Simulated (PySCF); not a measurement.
## C2H8AlFS: core-level calculation

C2H8AlFS, computed with delta-SCF UKS HF, pcX-2 on the ionised atom, pcseg-1 elsewhere, spin-free X2C (PySCF 2.14.0).

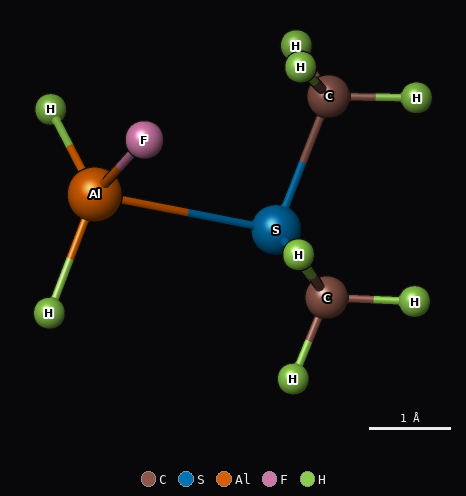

Fig. 1: The structure (ball-and-stick view, seen at a tilt). Sticks mark near contacts. Bond lengths as drawn: Al–F 1.70 Å, Al–H 1.59 Å, Al–S 2.47 Å, C–H 1.10 Å and C–S 1.81 Å.

## Input file
```
{"job": {"kind": "xps", "xc": "HF"}, "charge": 0, "multiplicity": 1}
C     -0.936040    -1.303124    -0.472254
S     -0.419015    -0.292210     0.936193
C     -0.921307     1.347621     0.362918
Al     1.955208    -0.100325     0.269362
F      1.545857     0.399234    -1.307635
H     -2.030975    -1.289174    -0.556608
H     -0.453520    -0.922499    -1.383064
H     -0.594007    -2.327228    -0.270189
H     -2.016366     1.396110     0.291768
H     -0.567548     2.068609     1.111913
H     -0.442393     1.551968    -0.604759
H      2.432144    -1.616145     0.379710
H      2.454445     1.069879     1.228307
```

The first line tells a small driver script what to run in PySCF; the rest is the geometry in Å.

Launched with:
```bash
OMP_NUM_THREADS=1 python <driver script> task.json out
```

## The program's output
```
ground state, core basis on atom 0 (C), 149 functions
  cycle   1  E = -820.66707206  |g| = 5.99e-01
  cycle   2  E = -820.74293846  |g| = 3.61e-01
  cycle   3  E = -820.76561528  |g| = 5.49e-02
  cycle   4  E = -820.76682893  |g| = 1.46e-02
  cycle   5  E = -820.76690158  |g| = 3.54e-03
  cycle   6  E = -820.76690862  |g| = 8.37e-04
  cycle   7  E = -820.76690920  |g| = 2.74e-04
  E(ground) = -820.76690920 Eh
hole in C 1s of atom 0
  cycle   1  E = -809.47712047  |g| = 1.49e+00
  cycle   2  E = -809.80856523  |g| = 8.15e-01
  cycle   3  E = -810.03205825  |g| = 1.14e-01
[... 53 cycles left out ...]
  cycle   2  E = -820.81776997  |g| = 8.29e-03
  cycle   3  E = -820.81777739  |g| = 4.43e-03
  cycle   4  E = -820.81777995  |g| = 3.91e-04
  E(ground) = -820.81777995 Eh
hole in F 1s of atom 4
  cycle   1  E = -794.57799320  |g| = 2.56e+00
  cycle   2  E = -795.25720807  |g| = 1.15e+00
  cycle   3  E = -795.46943614  |g| = 7.36e-02
  cycle   4  E = -795.47071229  |g| = 1.61e-02
  cycle   5  E = -795.47088031  |g| = 5.96e-03
  cycle   6  E = -795.47090635  |g| = 1.11e-03
  cycle   7  E = -795.47090731  |g| = 3.19e-04
  E(ion) = -795.47090731 Eh   <S^2> = 0.7606   hole on atom = 1.000   binding energy = 689.724 eV
```

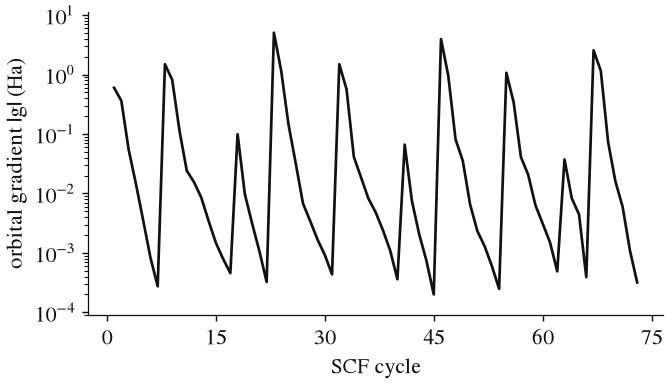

Fig. 2: Convergence of the self-consistent field: orbital gradient |g| against the SCF cycle. All cycles printed in the log are drawn one after another.

## Key numbers

```tsv
quantity	value
outcome	converged
hardware	1 CPU thread, shared host
wall time	29 s
peak memory	0.58 GiB
```

Hardware: one thread of Arm Neoverse V1. The machine was shared with other jobs.
